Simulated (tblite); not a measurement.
**CH6BO4PSi: geometry relaxation (part 1 of 2)**

- system: CH6BO4PSi
- method: GFN2-xTB geometry optimisation, gas phase (tblite 0.8.0)

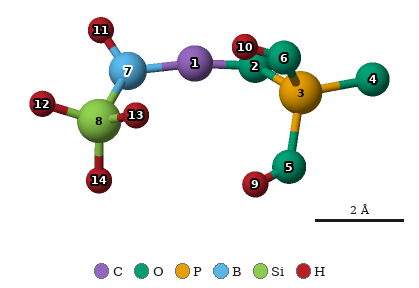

Figure 1. The structure as given in the input (ball-and-stick view, seen at a tilt; atoms are numbered from 1 in the order of the input). Bond lengths as drawn: B–C 1.55 Å, B–H 1.14 Å, B–Si 1.94 Å, C–O 1.39 Å, H–O 0.97 to 0.98 Å, H–Si 1.40 to 1.43 Å and O–P 1.73 to 1.75 Å.

**Input file**
```
{"job": {"kind": "relax", "xc": "GFN2-xTB", "basis": "xTB"}, "charge": 0, "multiplicity": 1}
C     -0.003543    -0.717032     0.484357
O     -0.646814     0.421555     0.945999
P      0.083386     2.015084     1.014993
O     -0.987471     3.097696     1.843622
O      0.383090     2.586477    -0.592030
O      1.586295     1.911525     1.872588
B      0.722143    -1.884601    -0.239143
Si     2.295474    -1.418634    -1.272830
H      1.099120     2.272460    -1.175012
H      2.213418     1.169278     1.806712
H      0.760443    -2.875145     0.331401
H      3.122043    -2.544121    -1.352269
H      2.976660    -0.351467    -0.626106
H      1.926617    -1.002785    -2.588193
```

The first line tells a small driver script what to run in tblite; the rest is the geometry in Å.

Run as:
```bash
OMP_NUM_THREADS=1 python <driver script> task.json out
```

**What the program printed**
```
step      E/eV     max force
  0    -730.82071    8.430
  1    -733.02689    5.110
  2    -733.21153   14.618
  3    -734.06221    1.807
  4    -734.28408    1.703
  5    -734.40428    1.290
  6    -734.45614    0.629
  7    -734.49760    0.585
  8    -734.56301    0.983
  9    -734.60502    0.635
 10    -734.64704    0.487
 11    -734.66932    0.525
 12    -734.69200    0.549
 13    -734.71407    0.383
 14    -734.73023    0.285
 15    -734.74166    0.383
 16    -734.75114    0.346
 17    -734.75928    0.285
 18    -734.76845    0.338
 19    -734.77862    0.310
 20    -734.78984    0.354
 21    -734.80273    0.336
 22    -734.81882    0.385
 23    -734.83739    0.464
 24    -734.85494    0.411
 25    -734.87166    0.474
 26    -734.89134    0.517
 27    -734.91352    0.497
 28    -734.92948    0.391
 29    -734.93950    0.428
 30    -734.94967    0.211
 31    -734.95652    0.188
 32    -734.96264    0.241
 33    -734.97011    0.288
 34    -734.97749    0.346
 35    -734.98402    0.231
 36    -734.98884    0.173
 37    -734.99321    0.193
 38    -734.99740    0.159
 39    -735.00176    0.184
 40    -735.00541    0.148
 41    -735.00863    0.139
 42    -735.01169    0.141
 43    -735.01534    0.152
 44    -735.01948    0.146
 45    -735.02402    0.145
 46    -735.02848    0.251
 47    -735.03359    0.247
 48    -735.03722    0.419
 49    -735.04539    0.205
 50    -735.05253    0.219
 51    -735.06114    0.211
 52    -735.06724    0.255
 53    -735.06963    0.429
 54    -735.07421    0.147
 55    -735.07626    0.183
 56    -735.07894    0.109
 57    -735.08221    0.157
 58    -735.08355    0.084
 59    -735.08434    0.072
 60    -735.08479    0.065
 61    -735.08536    0.065
 62    -735.08609    0.075
 63    -735.08692    0.069
 64    -735.08759    0.054
 65    -735.08802    0.052
 66    -735.08837    0.054
 67    -735.08881    0.061
 68    -735.08950    0.082
 69    -735.09037    0.071
 70    -735.09098    0.053
 71    -735.09128    0.065
 72    -735.09177    0.070
 73    -735.09241    0.101
 74    -735.09336    0.108
 75    -735.09422    0.245
 76    -735.09559    0.116
 77    -735.09714    0.165
 78    -735.09879    0.496
 79    -735.10102    0.255
 80    -735.10507    0.157
 81    -735.10743    0.839
 82    -735.11431    0.221
 83    -735.12041    0.207
 84    -735.13494    0.609
 85    -735.14615    0.983
 86    -735.16311    0.416
 87    -735.17717    0.493
 88    -735.20030    0.800
 89    -735.23061    0.498
 90    -735.25482    0.986
 91    -735.30053    0.584
 92    -735.32412    0.613
 93    -735.34880    0.824
 94    -735.37390    0.322
 95    -735.38628    1.195
 96    -735.41109    0.793
 97    -735.42194    0.444
 98    -735.44332    0.319
 99    -735.45434    0.266
100    -735.46815    0.333
101    -735.47808    0.367
102    -735.48928    0.386
103    -735.49828    0.265
104    -735.50390    0.167
105    -735.50655    0.136
106    -735.50790    0.156
107    -735.50871    0.112
108    -735.50949    0.118
109    -735.51025    0.108
110    -735.51109    0.115
111    -735.51212    0.126
112    -735.51338    0.104
113    -735.51486    0.100
114    -735.51651    0.133
115    -735.51850    0.116
116    -735.52057    0.149
117    -735.52308    0.150
118    -735.52495    0.229
119    -735.52712    0.136
120    -735.52856    0.084
121    -735.52972    0.074
122    -735.53041    0.058
123    -735.53121    0.078
124    -735.53186    0.081
125    -735.53250    0.104
126    -735.53313    0.075
127    -735.53396    0.059
128    -735.53471    0.061
129    -735.53560    0.054
130    -735.53645    0.060
131    -735.53720    0.064
132    -735.53785    0.063
133    -735.53844    0.055
134    -735.53903    0.053
135    -735.53960    0.062
136    -735.54020    0.075
137    -735.54078    0.064
138    -735.54119    0.051
139    -735.54141    0.035
140    -735.54156    0.047
141    -735.54173    0.052
142    -735.54204    0.046
143    -735.54231    0.062
144    -735.54255    0.053
145    -735.54273    0.039
146    -735.54290    0.033
147    -735.54306    0.043
148    -735.54326    0.063
149    -735.54357    0.074
150    -735.54404    0.072
151    -735.54467    0.084
152    -735.54536    0.115
153    -735.54612    0.070
154    -735.54663    0.181
155    -735.54778    0.082
156    -735.54951    0.108
157    -735.55066    0.302
158    -735.55094    0.274
159    -735.55332    0.154
160    -735.55405    0.171
161    -735.55524    0.209
162    -735.55760    0.200
163    -735.55599    0.763
164    -735.56043    0.188
165    -735.56240    0.146
166    -735.55435    1.165
167    -735.56749    0.113
168    -735.57057    0.093
169    -735.56010    1.215
170    -735.57481    0.122
171    -735.57747    0.161
172    -735.56295    1.406
173    -735.58192    0.208
174    -735.58454    0.264
175    -735.57296    1.467
176    -735.59082    0.301
177    -735.59413    0.343
178    -735.58780    1.394
179    -735.60299    0.313
180    -735.60666    0.328
181    -735.60434    1.099
182    -735.61546    0.241
183    -735.61843    0.253
184    -735.62283    0.812
185    -735.62991    0.219
186    -735.63423    0.202
187    -735.64280    0.797
188    -735.65083    0.262
189    -735.65488    0.125
190    -735.65769    0.470
191    -735.66120    0.143
192    -735.66397    0.126
193    -735.66886    0.145
194    -735.67136    0.150
195    -735.67404    0.237
196    -735.67697    0.198
197    -735.67975    0.149
198    -735.68194    0.123
199    -735.68360    0.115
200    -735.68478    0.092
201    -735.68478    0.092
202    -735.69528    0.279
203    -735.70498    0.302
204    -735.70799    0.192
205    -735.71129    0.238
206    -735.71177    0.230
207    -735.71123    0.481
208    -735.71412    0.231
209    -735.71561    0.129
210    -735.71630    0.253
211    -735.71548    0.231
212    -735.71573    0.266
213    -735.71726    0.164
214    -735.71819    0.115
215    -735.71855    0.081
216    -735.71889    0.077
217    -735.71928    0.089
218    -735.71955    0.084
219    -735.71963    0.087
220    -735.71976    0.053
221    -735.71981    0.039
222    -735.71985    0.017
223    -735.71986    0.009
224    -735.71989    0.015
225    -735.71991    0.014
226    -735.71991    0.021
227    -735.71993    0.013
228    -735.71994    0.008
229    -735.71996    0.013
230    -735.71996    0.010
231    -735.71997    0.004
```

**Trajectory as extended XYZ (Å, eV, eV/Å), 16 of the 27 frames kept, from step=0 to step=231**
```
14
Properties=species:S:1:pos:R:3:forces:R:3 step=0 energy=-730.82071
C    -0.0035   -0.7170    0.4844    1.6450  -1.5100  -1.6950
O    -0.6468    0.4216    0.9460    2.5980  -0.4050  -1.8730
P     0.0834    2.0151    1.0150   -3.2240   3.9870   3.3150
O    -0.9875    3.0977    1.8436    5.1200  -5.2620  -4.1410
O     0.3831    2.5865   -0.5920   -0.0880  -1.4550   2.4400
O     1.5863    1.9115    1.8726   -1.8600  -0.2120  -1.6930
B     0.7221   -1.8846   -0.2391   -3.1710   4.7040   3.6390
Si    2.2955   -1.4186   -1.2728   -1.5010   0.3580   0.0000
H     1.0991    2.2725   -1.1750   -0.4560  -0.0500   0.7790
H     2.2134    1.1693    1.8067   -0.7610   0.3500  -0.2380
H     0.7604   -2.8751    0.3314   -0.1160  -0.5460   0.1050
H     3.1220   -2.5441   -1.3523    1.0800  -1.1780  -0.1260
H     2.9767   -0.3515   -0.6261    0.7550   0.8740   0.3940
H     1.9266   -1.0028   -2.5882   -0.0210   0.3460  -0.9060
14
Properties=species:S:1:pos:R:3:forces:R:3 step=18 energy=-734.76845
C     0.1827   -0.6247    0.4814   -0.0250   0.0400  -0.1020
O    -0.4195    0.5233    0.5787    0.1000  -0.0020  -0.1360
P     0.0874    2.0211    1.0005   -0.0590   0.1080   0.1210
O    -0.8985    2.7821    1.7267   -0.0470  -0.0050  -0.0210
O     0.4442    2.6224   -0.4278    0.0420  -0.1040  -0.0260
O     1.5008    1.8722    1.7332    0.0330  -0.1830   0.0590
B     0.7591   -1.7998    0.0913   -0.0120  -0.0640   0.0930
Si    2.2074   -1.3110   -1.2043   -0.2870  -0.0660   0.1650
H     1.0937    2.1019   -0.8997    0.0210   0.1120  -0.1320
H     1.9784    1.0564    1.5883    0.0110  -0.1050  -0.0220
H     0.6120   -2.9088    0.4166    0.1610   0.1730  -0.0090
H     3.0475   -2.5023   -1.3234    0.1110  -0.0260  -0.0160
H     3.0915   -0.2252   -0.7321    0.0380   0.0750   0.0110
H     1.8441   -0.9272   -2.5754   -0.0860   0.0470   0.0160
14
Properties=species:S:1:pos:R:3:forces:R:3 step=27 energy=-734.91352
C     0.1635   -0.6021    0.3996    0.0480  -0.1390  -0.0560
O    -0.3555    0.5827    0.2406   -0.2170  -0.3140  -0.0880
P     0.1274    1.9883    0.9414   -0.0880   0.0040   0.0030
O    -0.8793    2.7090    1.6892    0.1460  -0.1180  -0.1500
O     0.6392    2.7501   -0.3585    0.0660   0.1110   0.0430
O     1.4144    1.5512    1.7676    0.1550   0.1030   0.0640
B     0.7976   -1.8057    0.2837    0.1790  -0.0350  -0.0050
Si    2.1578   -1.2432   -1.1074   -0.4530  -0.0630   0.1930
H     1.1464    2.2296   -0.9823   -0.0010   0.0560   0.0260
H     1.8431    0.7708    1.4098    0.0490  -0.1230   0.0370
H     0.8001   -2.9135    0.6555   -0.0540   0.3910   0.0240
H     3.0524   -2.3764   -1.3041    0.0360  -0.1140  -0.0720
H     3.0582   -0.1292   -0.8036    0.1570   0.2730   0.2000
H     1.5655   -0.8313   -2.3773   -0.0240  -0.0340  -0.2190
14
Properties=species:S:1:pos:R:3:forces:R:3 step=45 energy=-735.02402
C     0.1347   -0.6312    0.2578    0.0190   0.0480   0.0940
O    -0.3374    0.5569    0.0075    0.0670  -0.0150   0.0380
P     0.1898    1.8947    0.8444   -0.0450  -0.1110   0.0170
O    -0.8261    2.5299    1.6517   -0.0610   0.0910  -0.0690
O     0.7554    2.7976   -0.3276   -0.0690   0.0090  -0.0560
O     1.4595    1.3666    1.6429    0.1130  -0.0450  -0.0540
B     0.8756   -1.7590    0.4414   -0.0650   0.0340   0.1000
Si    2.0490   -1.1333   -1.0847    0.0110  -0.0290   0.0270
H     1.2818    2.3438   -0.9858    0.0450   0.0420   0.0230
H     1.6824    0.4493    1.4348   -0.0650  -0.1090   0.0500
H     0.9363   -2.7503    1.0305    0.0380   0.0430  -0.1330
H     2.9421   -2.2653   -1.3379    0.0130   0.0250   0.0160
H     2.8979    0.0269   -0.7395    0.0930   0.0210   0.0260
H     1.4899   -0.7462   -2.3813   -0.0940  -0.0050  -0.0790
14
Properties=species:S:1:pos:R:3:forces:R:3 step=63 energy=-735.08692
C     0.1336   -0.6457    0.2865    0.0360  -0.0550  -0.0150
O    -0.3668    0.5268    0.0125   -0.0110   0.0260   0.0190
P     0.2049    1.8769    0.7860    0.0430  -0.0410  -0.0350
O    -0.7759    2.5155    1.6371   -0.0560   0.0230  -0.0040
O     0.7068    2.7759   -0.4090    0.0250   0.0140  -0.0150
O     1.5389    1.3248    1.4697   -0.0120  -0.0270  -0.0070
B     0.9065   -1.7463    0.4858   -0.0190  -0.0200   0.0140
Si    2.0306   -1.0800   -1.0778    0.0030  -0.0340   0.0070
H     1.4414    2.4227   -0.9119   -0.0120   0.0050   0.0210
H     1.4453    0.3647    1.6045    0.0330   0.0220   0.0410
H     1.0322   -2.7596    1.0212   -0.0030   0.0600  -0.0260
H     2.9067   -2.2276   -1.3328    0.0020   0.0330  -0.0070
H     2.9131    0.0614   -0.7538   -0.0110  -0.0240  -0.0170
H     1.4137   -0.7293   -2.3640   -0.0170   0.0170   0.0230
14
Properties=species:S:1:pos:R:3:forces:R:3 step=81 energy=-735.10743
C     0.1642   -0.7159    0.2467    0.1260   0.1050  -0.0750
O    -0.3335    0.4666   -0.0460    0.0190  -0.0250   0.0270
P     0.2035    1.8215    0.7002   -0.0220  -0.0370   0.0870
O    -0.8266    2.4279    1.5225    0.0720   0.0480  -0.0500
O     0.7639    2.7056   -0.4746    0.0760  -0.0240  -0.0280
O     1.5653    1.3690    1.4302   -0.1780  -0.6780   0.4620
B     0.9079   -1.8241    0.4765    0.0470  -0.0380   0.0560
Si    1.9628   -1.0538   -1.1157    0.0180  -0.0120   0.0470
H     1.6095    2.3933   -0.8059   -0.1330   0.0490   0.0050
H     1.4097    0.6582    2.0816    0.0880   0.6480  -0.4700
H     1.0790   -2.8078    1.0453    0.0160  -0.0310  -0.0690
H     2.8606   -2.1561   -1.4720   -0.0910  -0.0750   0.0040
H     2.9111    0.0386   -0.8015   -0.1040   0.0500   0.0220
H     1.2534   -0.6427   -2.3334    0.0670   0.0210  -0.0180
```
